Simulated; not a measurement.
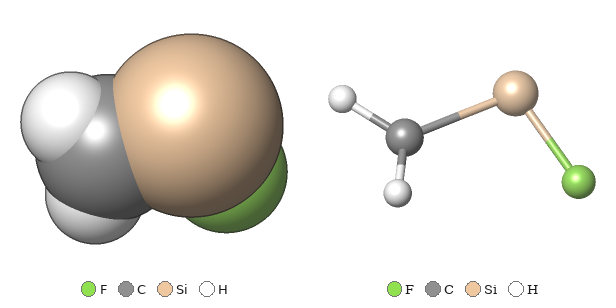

Both panels show the same species.

Charge 0, doublet. The geometry was computed by an optimisation with PBE0-D4/def2-TZVP. No frequency run is at hand to confirm it as a minimum.

Which formula does it have?

CH2FSi, 5 atoms: 1 carbon, 2 hydrogen, 1 fluorine and 1 silicon.

How many bonds of each kind are drawn?

2 C–H, 1 F–Si, 1 C–Si. Sticks follow a distance rule.

What is the point group of this geometry?

C1.

More results for the same structure follow; atom numbers are the same in all pictures, views and colours differ.

### Geometry

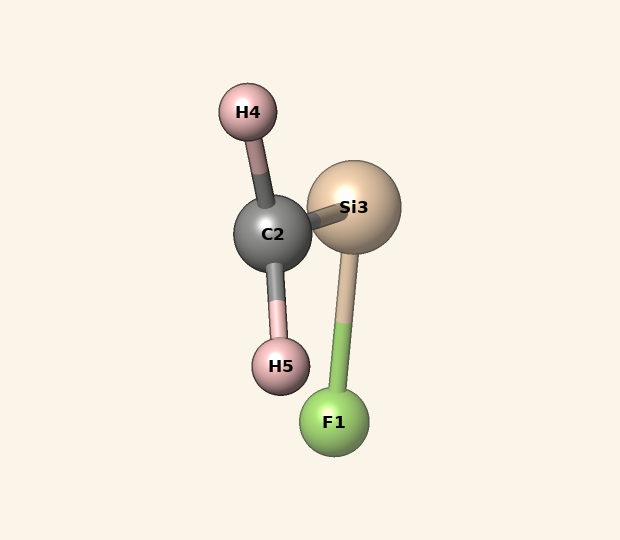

Si3 lies behind C2. The molecule seen a little off the C2–Si3 bond, C2 in front. Depth is shown by fading: the farther an atom, the more it takes the colour of the background. No frequency run is at hand to confirm it as a minimum.

What is the torsion angle H4–C2–Si3–F1? The sign is positive where the front bond must turn clockwise to cover the back bond.

−171°, antiperiplanar (anti).

### Dipole moment

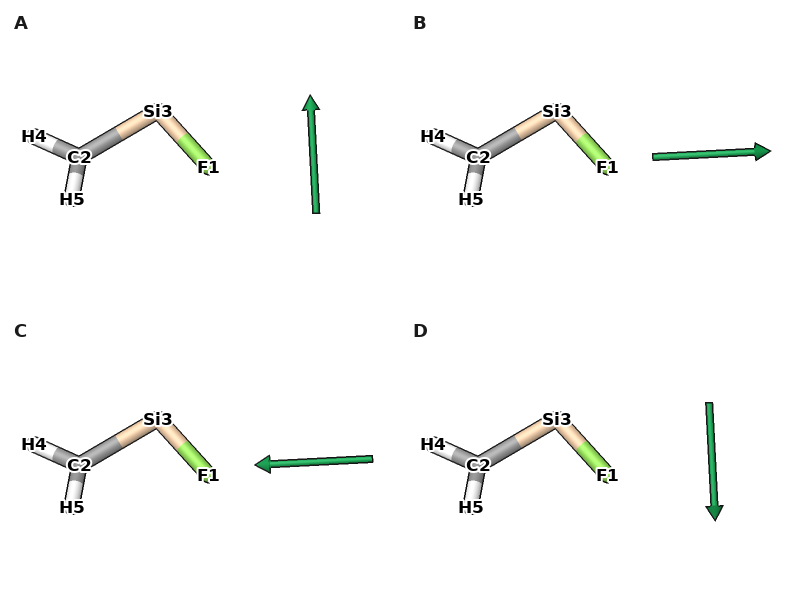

The same molecule four times, each with an arrow. No frequency run is at hand to confirm it as a minimum. Method: UKS PBE0-D4/def2-TZVP.

Which arrow points along the dipole moment, from the negative to the positive end?

C. The dipole moment is 1.80 D; it points from the side of F1 to the side of H4 (the outermost atoms at the two ends).

### Electronic properties

No frequency run is at hand to confirm it as a minimum. Method: UKS PBE0-D4/def2-TZVPP.

Predict the main results.

- HOMO energy (Kohn–Sham orbital): −6.80 eV
- ⟨S²⟩ of the determinant: 0.791

### Charges

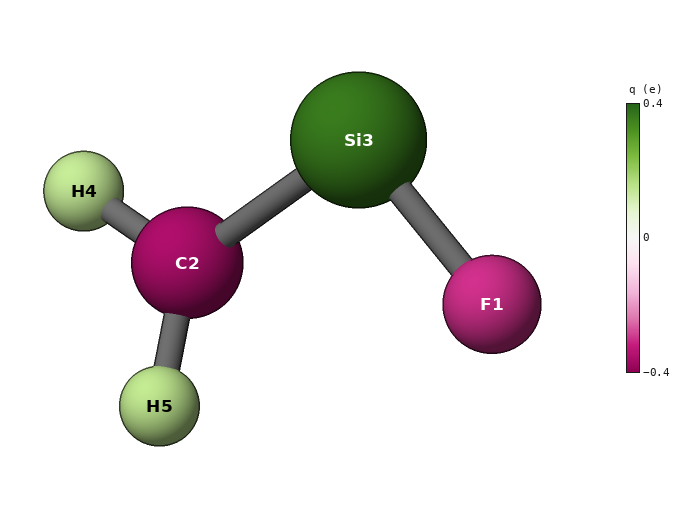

Atoms are coloured by their Mulliken charges. No frequency run is at hand to confirm it as a minimum. Level of theory: UKS PBE0-D4/def2-TZVP.

Which atom carries the highest charge (most positive or least negative)?

Si3 (0.36 e).

And the lowest?

C2 (−0.36 e).

List the Mulliken charges.

```json
{"atom": "F1", "value (e)": "−0.30"}
{"atom": "C2", "value (e)": "−0.36"}
{"atom": "Si3", "value (e)": "0.36"}
{"atom": "H4", "value (e)": "0.14"}
{"atom": "H5", "value (e)": "0.15"}
```

Mulliken values depend strongly on the basis set and can even reverse the polarity of a bond.

Wall time of the runs with 5 atoms in the input: PBE0-D4/def2-TZVPP, 4.9 s; PBE0-D4/def2-TZVP, 37 s. They ran on 2 threads of Arm Neoverse N1. Launch command: `dft run in.yaml --threads 2 --pin off --events-out ev --progress --plain --max-ram 4352MiB`. This isn't a like-for-like benchmark. The hosts were shared, and the program was a development build.
